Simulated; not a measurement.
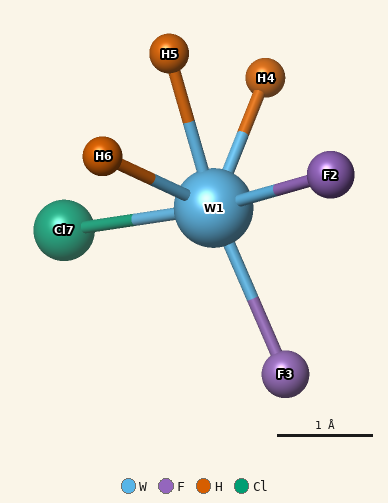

Figure 1. The input geometry (ball-and-stick view, seen at a tilt; atoms are numbered from 1 in the order of the input). Sticks mark near contacts. Bond lengths as drawn: Cl–W 2.25 Å, F–W 1.84 to 1.91 Å and H–W 1.66 to 1.72 Å.

# Molecular dynamics of WH₃ClF₂ (part 1 of 3)

- system: WH₃ClF₂
- method: RKS BHLYP/def2-SVP

It belongs to a series of runs on one base structure; here: dynamics from the start. Figures and captions count atoms from 1; the log counts them from 0 in places.

**The input**
```yaml
crystal:
  periodic: [false, false, false]
  atoms:
    - { symbol: W, position_ang: [0.309006, 0.0, -0.079014] }
    - { symbol: F, position_ang: [0.252344, 0.0, 1.758416] }
    - { symbol: F, position_ang: [2.209815, 0.0, 0.09545] }
    - { symbol: H, position_ang: [-0.70667, 1.317806, -0.036179] }
    - { symbol: H, position_ang: [-1.401638, 0.0, 0.078117] }
    - { symbol: H, position_ang: [-0.70667, -1.317806, -0.036179] }
    - { symbol: Cl, position_ang: [0.173813, 0.0, -2.320611] }
basis:
  gaussian: { orbitals: def2-SVP }
hamiltonian:
  xc: { name: BHLYP }
md:
  timestep: 1.0
  n_steps: 150
  ensemble: nvt_nose_hoover
  temperature: 2000.0
  initial_velocities: maxwell_boltzmann
  seed: 991202
```

Machine: 1 thread of Arm Neoverse V2, 24 GiB of memory available, shared host.

Launch command:
```bash
dft run input.yaml --threads 1 --pin off --max-ram 2048MiB --backend cpu --events-out ev --progress --plain --runs-dir out
```

**Log**
```
Engine: dft, aarch64-unknown-linux-gnu
Functional definition: BHLYP
  parameter a = 0.5
  exchange = (1 - a)*b88_x + a*exact_x
  correlation = lyp_c
969 factors; integrals over basis functions are off by at most 3.6e-4 eV
mean field evaluation 1: about -19814.1103 eV, gradient 4.8e1 eV
mean field evaluation 2: about -19803.7886 eV, gradient 9.3e1 eV
mean field evaluation 4: about -19818.3023 eV, gradient 3.3e0 eV
mean field evaluation 8: about -19818.4508 eV, gradient 1.4e-1 eV
mean field evaluation 16: about -19818.4509 eV, gradient 5.3e-4 eV
mean field -19818.45089561 eV, -728.3146369852 hartree, gradient 5.3e-5 eV, S^2 0.000000; 0 other end points of the search recorded, 0 dependent functions left out
the calculation of the forces begins
reference -19818.45109105 eV, -728.3146441675 hartree; 26, 26 occupied and 67, 67 virtual orbitals, 969 factors
md step     0: t =     0.00 fs  T =  2000.0 K  F+E_penalty+E_count = -19818.45089561 eV  E_kin = 1.292600 eV  conserved = -19817.15829562 eV  (35 SCF iters)
these checks for a lower state are left out or cut short: starts, cluster_reference, orbital_swaps, neighbouring_geometries, increment
969 factors; integrals over basis functions are off by at most 3.3e-4 eV
mean field -19818.40399192 eV, -728.3129133065 hartree, gradient 2.5e-5 eV, S^2 0.000000; 0 other end points of the search recorded, 0 dependent functions left out
the calculation of the forces begins
reference -19818.40418691 eV, -728.3129204720 hartree; 26, 26 occupied and 67, 67 virtual orbitals, 969 factors
md step     1: t =     1.00 fs  T =  1930.0 K  F+E_penalty+E_count = -19818.40399192 eV  E_kin = 1.247388 eV  conserved = -19817.15660526 eV  (40 SCF iters)
[... from here on the SCF iterations and repeated set-up lines of each step are left out, up to the last step ...]
md step     2: t =     2.00 fs  T =  1756.4 K  F+E_penalty+E_count = -19818.28807342 eV  E_kin = 1.135145 eV  conserved = -19817.15294054 eV  (40 SCF iters)
md step     3: t =     3.00 fs  T =  1559.2 K  F+E_penalty+E_count = -19818.15768589 eV  E_kin = 1.007693 eV  conserved = -19817.15004032 eV  (41 SCF iters)
md step     4: t =     4.00 fs  T =  1403.4 K  F+E_penalty+E_count = -19818.05666265 eV  E_kin = 0.907019 eV  conserved = -19817.14976502 eV  (42 SCF iters)
md step     5: t =     5.00 fs  T =  1299.6 K  F+E_penalty+E_count = -19817.99097417 eV  E_kin = 0.839959 eV  conserved = -19817.15125431 eV  (41 SCF iters)
md step     6: t =     6.00 fs  T =  1217.9 K  F+E_penalty+E_count = -19817.93931897 eV  E_kin = 0.787106 eV  conserved = -19817.15261942 eV  (40 SCF iters)
md step     7: t =     7.00 fs  T =  1125.4 K  F+E_penalty+E_count = -19817.87988628 eV  E_kin = 0.727317 eV  conserved = -19817.15319095 eV  (43 SCF iters)
md step     8: t =     8.00 fs  T =  1005.8 K  F+E_penalty+E_count = -19817.80237767 eV  E_kin = 0.650061 eV  conserved = -19817.15319434 eV  (40 SCF iters)
md step     9: t =     9.00 fs  T =   859.8 K  F+E_penalty+E_count = -19817.70704785 eV  E_kin = 0.555675 eV  conserved = -19817.15253492 eV  (42 SCF iters)
md step    10: t =    10.00 fs  T =   707.5 K  F+E_penalty+E_count = -19817.60653687 eV  E_kin = 0.457257 eV  conserved = -19817.15073803 eV  (42 SCF iters)
md step    11: t =    11.00 fs  T =   595.0 K  F+E_penalty+E_count = -19817.53100740 eV  E_kin = 0.384529 eV  conserved = -19817.14823643 eV  (41 SCF iters)
md step    12: t =    12.00 fs  T =   578.7 K  F+E_penalty+E_count = -19817.51907210 eV  E_kin = 0.374024 eV  conserved = -19817.14713172 eV  (43 SCF iters)
md step    13: t =    13.00 fs  T =   680.9 K  F+E_penalty+E_count = -19817.58664913 eV  E_kin = 0.440041 eV  conserved = -19817.14909865 eV  (44 SCF iters)
md step    14: t =    14.00 fs  T =   857.3 K  F+E_penalty+E_count = -19817.70391215 eV  E_kin = 0.554096 eV  conserved = -19817.15287062 eV  (43 SCF iters)
md step    15: t =    15.00 fs  T =  1023.8 K  F+E_penalty+E_count = -19817.81351025 eV  E_kin = 0.661684 eV  conserved = -19817.15564102 eV  (43 SCF iters)
md step    16: t =    16.00 fs  T =  1114.7 K  F+E_penalty+E_count = -19817.87157431 eV  E_kin = 0.720410 eV  conserved = -19817.15591103 eV  (38 SCF iters)
md step    17: t =    17.00 fs  T =  1119.2 K  F+E_penalty+E_count = -19817.87160914 eV  E_kin = 0.723359 eV  conserved = -19817.15403619 eV  (44 SCF iters)
md step    18: t =    18.00 fs  T =  1077.0 K  F+E_penalty+E_count = -19817.84060187 eV  E_kin = 0.696078 eV  conserved = -19817.15139541 eV  (42 SCF iters)
md step    19: t =    19.00 fs  T =  1047.4 K  F+E_penalty+E_count = -19817.81843819 eV  E_kin = 0.676908 eV  conserved = -19817.14951772 eV  (47 SCF iters)
md step    20: t =    20.00 fs  T =  1074.7 K  F+E_penalty+E_count = -19817.83458618 eV  E_kin = 0.694576 eV  conserved = -19817.14918002 eV  (47 SCF iters)
md step    21: t =    21.00 fs  T =  1169.5 K  F+E_penalty+E_count = -19817.89546782 eV  E_kin = 0.755863 eV  conserved = -19817.15009426 eV  (46 SCF iters)
md step    22: t =    22.00 fs  T =  1311.5 K  F+E_penalty+E_count = -19817.98721040 eV  E_kin = 0.847637 eV  conserved = -19817.15159059 eV  (45 SCF iters)
md step    23: t =    23.00 fs  T =  1463.4 K  F+E_penalty+E_count = -19818.08523857 eV  E_kin = 0.945791 eV  conserved = -19817.15323903 eV  (46 SCF iters)
md step    24: t =    24.00 fs  T =  1583.0 K  F+E_penalty+E_count = -19818.16203798 eV  E_kin = 1.023089 eV  conserved = -19817.15474521 eV  (46 SCF iters)
md step    25: t =    25.00 fs  T =  1633.7 K  F+E_penalty+E_count = -19818.19346086 eV  E_kin = 1.055839 eV  conserved = -19817.15558468 eV  (47 SCF iters)
md step    26: t =    26.00 fs  T =  1598.6 K  F+E_penalty+E_count = -19818.16785050 eV  E_kin = 1.033150 eV  conserved = -19817.15488395 eV  (46 SCF iters)
md step    27: t =    27.00 fs  T =  1498.4 K  F+E_penalty+E_count = -19818.09830090 eV  E_kin = 0.968396 eV  conserved = -19817.15226182 eV  (46 SCF iters)
md step    28: t =    28.00 fs  T =  1392.3 K  F+E_penalty+E_count = -19818.02488111 eV  E_kin = 0.899835 eV  conserved = -19817.14948488 eV  (49 SCF iters)
md step    29: t =    29.00 fs  T =  1337.2 K  F+E_penalty+E_count = -19817.98710125 eV  E_kin = 0.864228 eV  conserved = -19817.14933554 eV  (50 SCF iters)
md step    30: t =    30.00 fs  T =  1335.6 K  F+E_penalty+E_count = -19817.98625121 eV  E_kin = 0.863206 eV  conserved = -19817.15155224 eV  (50 SCF iters)
md step    31: t =    31.00 fs  T =  1339.3 K  F+E_penalty+E_count = -19817.98866667 eV  E_kin = 0.865596 eV  conserved = -19817.15368645 eV  (49 SCF iters)
md step    32: t =    32.00 fs  T =  1297.7 K  F+E_penalty+E_count = -19817.96018805 eV  E_kin = 0.838729 eV  conserved = -19817.15421668 eV  (49 SCF iters)
md step    33: t =    33.00 fs  T =  1196.5 K  F+E_penalty+E_count = -19817.89119065 eV  E_kin = 0.773275 eV  conserved = -19817.15276224 eV  (60 SCF iters)
md step    34: t =    34.00 fs  T =  1066.0 K  F+E_penalty+E_count = -19817.80264417 eV  E_kin = 0.688986 eV  conserved = -19817.15046484 eV  (52 SCF iters)
md step    35: t =    35.00 fs  T =   957.6 K  F+E_penalty+E_count = -19817.72924672 eV  E_kin = 0.618924 eV  conserved = -19817.14894921 eV  (55 SCF iters)
md step    36: t =    36.00 fs  T =   906.7 K  F+E_penalty+E_count = -19817.69451894 eV  E_kin = 0.586008 eV  conserved = -19817.14888159 eV  (70 SCF iters)
md step    37: t =    37.00 fs  T =   916.4 K  F+E_penalty+E_count = -19817.69982805 eV  E_kin = 0.592291 eV  conserved = -19817.14968343 eV  (66 SCF iters)
md step    38: t =    38.00 fs  T =   969.8 K  F+E_penalty+E_count = -19817.73304343 eV  E_kin = 0.626799 eV  conserved = -19817.15030103 eV  (56 SCF iters)
md step    39: t =    39.00 fs  T =  1049.8 K  F+E_penalty+E_count = -19817.78344444 eV  E_kin = 0.678469 eV  conserved = -19817.15115251 eV  (54 SCF iters)
md step    40: t =    40.00 fs  T =  1131.5 K  F+E_penalty+E_count = -19817.83605749 eV  E_kin = 0.731258 eV  conserved = -19817.15334067 eV  (68 SCF iters)
md step    41: t =    41.00 fs  T =  1169.6 K  F+E_penalty+E_count = -19817.85961265 eV  E_kin = 0.755905 eV  conserved = -19817.15481721 eV  (55 SCF iters)
md step    42: t =    42.00 fs  T =  1139.3 K  F+E_penalty+E_count = -19817.83550634 eV  E_kin = 0.736317 eV  conserved = -19817.15294818 eV  (55 SCF iters)
md step    43: t =    43.00 fs  T =  1084.9 K  F+E_penalty+E_count = -19817.79370926 eV  E_kin = 0.701150 eV  conserved = -19817.14894135 eV  (64 SCF iters)
md step    44: t =    44.00 fs  T =  1090.9 K  F+E_penalty+E_count = -19817.79330427 eV  E_kin = 0.705046 eV  conserved = -19817.14728064 eV  (53 SCF iters)
md step    45: t =    45.00 fs  T =  1191.3 K  F+E_penalty+E_count = -19817.85813995 eV  E_kin = 0.769926 eV  conserved = -19817.15008405 eV  (53 SCF iters)
md step    46: t =    46.00 fs  T =  1329.6 K  F+E_penalty+E_count = -19817.94797748 eV  E_kin = 0.859347 eV  conserved = -19817.15372383 eV  (49 SCF iters)
md step    47: t =    47.00 fs  T =  1426.0 K  F+E_penalty+E_count = -19818.00757514 eV  E_kin = 0.921649 eV  conserved = -19817.15461775 eV  (51 SCF iters)
md step    48: t =    48.00 fs  T =  1450.2 K  F+E_penalty+E_count = -19818.01835721 eV  E_kin = 0.937282 eV  conserved = -19817.15359145 eV  (49 SCF iters)
md step    49: t =    49.00 fs  T =  1417.8 K  F+E_penalty+E_count = -19817.99236700 eV  E_kin = 0.916354 eV  conserved = -19817.15241085 eV  (50 SCF iters)
md step    50: t =    50.00 fs  T =  1358.0 K  F+E_penalty+E_count = -19817.94868160 eV  E_kin = 0.877669 eV  conserved = -19817.15123480 eV  (52 SCF iters)
md step    51: t =    51.00 fs  T =  1301.7 K  F+E_penalty+E_count = -19817.90755630 eV  E_kin = 0.841291 eV  conserved = -19817.15022292 eV  (51 SCF iters)
md step    52: t =    52.00 fs  T =  1274.8 K  F+E_penalty+E_count = -19817.88619738 eV  E_kin = 0.823880 eV  conserved = -19817.14996758 eV  (49 SCF iters)
md step    53: t =    53.00 fs  T =  1284.7 K  F+E_penalty+E_count = -19817.88969432 eV  E_kin = 0.830293 eV  conserved = -19817.15079535 eV  (50 SCF iters)
md step    54: t =    54.00 fs  T =  1313.1 K  F+E_penalty+E_count = -19817.90599555 eV  E_kin = 0.848677 eV  conserved = -19817.15258950 eV  (48 SCF iters)
md step    55: t =    55.00 fs  T =  1319.4 K  F+E_penalty+E_count = -19817.90823131 eV  E_kin = 0.852725 eV  conserved = -19817.15478124 eV  (47 SCF iters)
md step    56: t =    56.00 fs  T =  1256.4 K  F+E_penalty+E_count = -19817.86484305 eV  E_kin = 0.811980 eV  conserved = -19817.15613179 eV  (40 SCF iters)
md step    57: t =    57.00 fs  T =  1101.7 K  F+E_penalty+E_count = -19817.75985824 eV  E_kin = 0.712024 eV  conserved = -19817.15483154 eV  (44 SCF iters)
md step    58: t =    58.00 fs  T =   895.7 K  F+E_penalty+E_count = -19817.61900731 eV  E_kin = 0.578922 eV  conserved = -19817.15031374 eV  (44 SCF iters)
md step    59: t =    59.00 fs  T =   743.0 K  F+E_penalty+E_count = -19817.51325388 eV  E_kin = 0.480184 eV  conserved = -19817.14601879 eV  (47 SCF iters)
md step    60: t =    60.00 fs  T =   734.7 K  F+E_penalty+E_count = -19817.50612680 eV  E_kin = 0.474845 eV  conserved = -19817.14675623 eV  (47 SCF iters)
md step    61: t =    61.00 fs  T =   857.1 K  F+E_penalty+E_count = -19817.58722423 eV  E_kin = 0.553972 eV  conserved = -19817.15152564 eV  (44 SCF iters)
md step    62: t =    62.00 fs  T =  1008.6 K  F+E_penalty+E_count = -19817.68534016 eV  E_kin = 0.651861 eV  conserved = -19817.15511648 eV  (46 SCF iters)
md step    63: t =    63.00 fs  T =  1101.5 K  F+E_penalty+E_count = -19817.74158542 eV  E_kin = 0.711894 eV  conserved = -19817.15521861 eV  (47 SCF iters)
md step    64: t =    64.00 fs  T =  1120.5 K  F+E_penalty+E_count = -19817.74753650 eV  E_kin = 0.724171 eV  conserved = -19817.15307345 eV  (49 SCF iters)
md step    65: t =    65.00 fs  T =  1105.8 K  F+E_penalty+E_count = -19817.73129470 eV  E_kin = 0.714705 eV  conserved = -19817.15056876 eV  (50 SCF iters)
md step    66: t =    66.00 fs  T =  1112.1 K  F+E_penalty+E_count = -19817.72938816 eV  E_kin = 0.718723 eV  conserved = -19817.14898318 eV  (53 SCF iters)
md step    67: t =    67.00 fs  T =  1174.4 K  F+E_penalty+E_count = -19817.76545530 eV  E_kin = 0.759027 eV  conserved = -19817.14930615 eV  (65 SCF iters)
md step    68: t =    68.00 fs  T =  1283.2 K  F+E_penalty+E_count = -19817.83393581 eV  E_kin = 0.829356 eV  conserved = -19817.15244699 eV  (55 SCF iters)
md step    69: t =    69.00 fs  T =  1371.9 K  F+E_penalty+E_count = -19817.88986568 eV  E_kin = 0.886678 eV  conserved = -19817.15653132 eV  (65 SCF iters)
md step    70: t =    70.00 fs  T =  1382.6 K  F+E_penalty+E_count = -19817.88732131 eV  E_kin = 0.893573 eV  conserved = -19817.15285651 eV  (64 SCF iters)
md step    71: t =    71.00 fs  T =  1395.4 K  F+E_penalty+E_count = -19817.88521903 eV  E_kin = 0.901873 eV  conserved = -19817.14834883 eV  (64 SCF iters)
md step    72: t =    72.00 fs  T =  1459.3 K  F+E_penalty+E_count = -19817.93054533 eV  E_kin = 0.943162 eV  conserved = -19817.15852735 eV  (80 SCF iters)
md step    73: t =    73.00 fs  T =  1419.0 K  F+E_penalty+E_count = -19817.89833336 eV  E_kin = 0.917086 eV  conserved = -19817.15866219 eV  (64 SCF iters)
md step    74: t =    74.00 fs  T =  1252.8 K  F+E_penalty+E_count = -19817.77603786 eV  E_kin = 0.809664 eV  conserved = -19817.14968546 eV  (66 SCF iters)
md step    75: t =    75.00 fs  T =  1131.7 K  F+E_penalty+E_count = -19817.68719477 eV  E_kin = 0.731424 eV  conserved = -19817.14442703 eV  (67 SCF iters)
md step    76: t =    76.00 fs  T =  1173.8 K  F+E_penalty+E_count = -19817.71148571 eV  E_kin = 0.758624 eV  conserved = -19817.14677064 eV  (73 SCF iters)
md step    77: t =    77.00 fs  T =  1332.4 K  F+E_penalty+E_count = -19817.81548859 eV  E_kin = 0.861135 eV  conserved = -19817.15406456 eV  (71 SCF iters)
md step    78: t =    78.00 fs  T =  1440.6 K  F+E_penalty+E_count = -19817.88664152 eV  E_kin = 0.931077 eV  conserved = -19817.16178128 eV  (70 SCF iters)
md step    79: t =    79.00 fs  T =  1357.5 K  F+E_penalty+E_count = -19817.82111715 eV  E_kin = 0.877358 eV  conserved = -19817.15662038 eV  (71 SCF iters)
md step    80: t =    80.00 fs  T =  1221.8 K  F+E_penalty+E_count = -19817.71274019 eV  E_kin = 0.789654 eV  conserved = -19817.14215179 eV  (68 SCF iters)
md step    81: t =    81.00 fs  T =  1247.9 K  F+E_penalty+E_count = -19817.73546255 eV  E_kin = 0.806506 eV  conserved = -19817.15404667 eV  (54 SCF iters)
md step    82: t =    82.00 fs  T =  1285.0 K  F+E_penalty+E_count = -19817.75528503 eV  E_kin = 0.830511 eV  conserved = -19817.15612980 eV  (53 SCF iters)
md step    83: t =    83.00 fs  T =  1247.8 K  F+E_penalty+E_count = -19817.71805992 eV  E_kin = 0.806435 eV  conserved = -19817.14932847 eV  (50 SCF iters)
md step    84: t =    84.00 fs  T =  1250.5 K  F+E_penalty+E_count = -19817.71056355 eV  E_kin = 0.808189 eV  conserved = -19817.14642288 eV  (49 SCF iters)
md step    85: t =    85.00 fs  T =  1364.4 K  F+E_penalty+E_count = -19817.77916795 eV  E_kin = 0.881835 eV  conserved = -19817.14810974 eV  (49 SCF iters)
md step    86: t =    86.00 fs  T =  1554.4 K  F+E_penalty+E_count = -19817.89930656 eV  E_kin = 1.004610 eV  conserved = -19817.15306809 eV  (48 SCF iters)
md step    87: t =    87.00 fs  T =  1705.2 K  F+E_penalty+E_count = -19817.99440624 eV  E_kin = 1.102072 eV  conserved = -19817.15926455 eV  (46 SCF iters)
md step    88: t =    88.00 fs  T =  1686.7 K  F+E_penalty+E_count = -19817.97479727 eV  E_kin = 1.090130 eV  conserved = -19817.16056647 eV  (46 SCF iters)
md step    89: t =    89.00 fs  T =  1495.9 K  F+E_penalty+E_count = -19817.83324421 eV  E_kin = 0.966809 eV  conserved = -19817.15081143 eV  (48 SCF iters)
md step    90: t =    90.00 fs  T =  1327.3 K  F+E_penalty+E_count = -19817.70998791 eV  E_kin = 0.857844 eV  conserved = -19817.14410786 eV  (46 SCF iters)
md step    91: t =    91.00 fs  T =  1318.8 K  F+E_penalty+E_count = -19817.70249534 eV  E_kin = 0.852354 eV  conserved = -19817.14929304 eV  (47 SCF iters)
```

Run time: the BHLYP/def2-SVP dynamics run behind this (7 atoms in its input) took 13 min (wall time) on one thread of Arm Neoverse V2. The machine was shared, and the program was a development build.
